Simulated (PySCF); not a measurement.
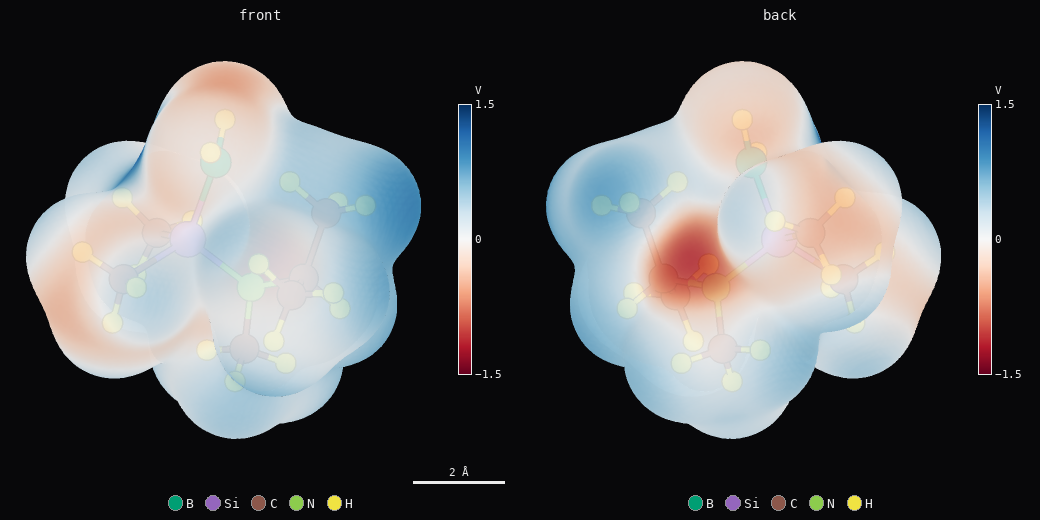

*C6H18BNSi. The electrostatic potential painted on the density surface at 0.002 e/bohr³, seen from the front and from behind; red is negative and blue positive.*

Geometry: GFN2-xTB.

Method: PySCF 2.14.0, PBE0/pcSseg-1, SCF density, gas phase, non-relativistic.

```yaml
atoms:
  - { symbol: B, position_ang: [-1.0811, 1.9689, 0.0826] }
  - { symbol: Si, position_ang: [-1.1239, 0.0128, -0.0896] }
  - { symbol: C, position_ang: [-1.7761, -0.9188, 1.4677] }
  - { symbol: C, position_ang: [-2.2103, -0.6489, -1.5265] }
  - { symbol: N, position_ang: [0.5050, -0.5156, -0.4660] }
  - { symbol: C, position_ang: [0.8054, -1.9205, -0.5916] }
  - { symbol: C, position_ang: [1.6477, 0.3018, -0.1220] }
  - { symbol: C, position_ang: [1.4728, 1.7064, -0.6829] }
  - { symbol: C, position_ang: [1.9149, 0.3514, 1.3873] }
  - { symbol: H, position_ang: [-1.4477, 2.6593, -0.7926] }
  - { symbol: H, position_ang: [-0.9951, 2.4862, 1.1344] }
  - { symbol: H, position_ang: [-1.2118, -0.6653, 2.3613] }
  - { symbol: H, position_ang: [-1.7095, -1.9955, 1.3367] }
  - { symbol: H, position_ang: [-2.8175, -0.6812, 1.6643] }
  - { symbol: H, position_ang: [-3.2072, -0.2229, -1.4682] }
  - { symbol: H, position_ang: [-1.8000, -0.3845, -2.4961] }
  - { symbol: H, position_ang: [-2.3237, -1.7281, -1.5002] }
  - { symbol: H, position_ang: [1.1084, -2.3759, 0.3591] }
  - { symbol: H, position_ang: [1.6135, -2.0718, -1.3138] }
  - { symbol: H, position_ang: [-0.0778, -2.4390, -0.9506] }
  - { symbol: H, position_ang: [2.5276, -0.1460, -0.6084] }
  - { symbol: H, position_ang: [1.3525, 1.6713, -1.7624] }
  - { symbol: H, position_ang: [0.5623, 2.1593, -0.2587] }
  - { symbol: H, position_ang: [2.3174, 2.3426, -0.4265] }
  - { symbol: H, position_ang: [2.8426, 0.8788, 1.5974] }
  - { symbol: H, position_ang: [1.0962, 0.8581, 1.8910] }
  - { symbol: H, position_ang: [1.9956, -0.6567, 1.7863] }
```

Which sites attract a positive test charge, and which a negative one?

A positive charge is drawn to the negative regions and a negative charge to the positive ones. The most negative region (about −1.0 V) lies over N5, the most positive (about +1.0 V) over B1 and Si2. N5 is a likely acceptor of a hydrogen bond.

What dipole moment does the calculation give?

Its dipole moment is 1.68 D.

Timing: the PBE0/pcSseg-1 NMR shielding run behind this (27 atoms in its input) took 2.6 min (wall time) on one thread of Arm Neoverse N1, with a peak memory of 1.2 GiB. The host was shared, so the time is rough.
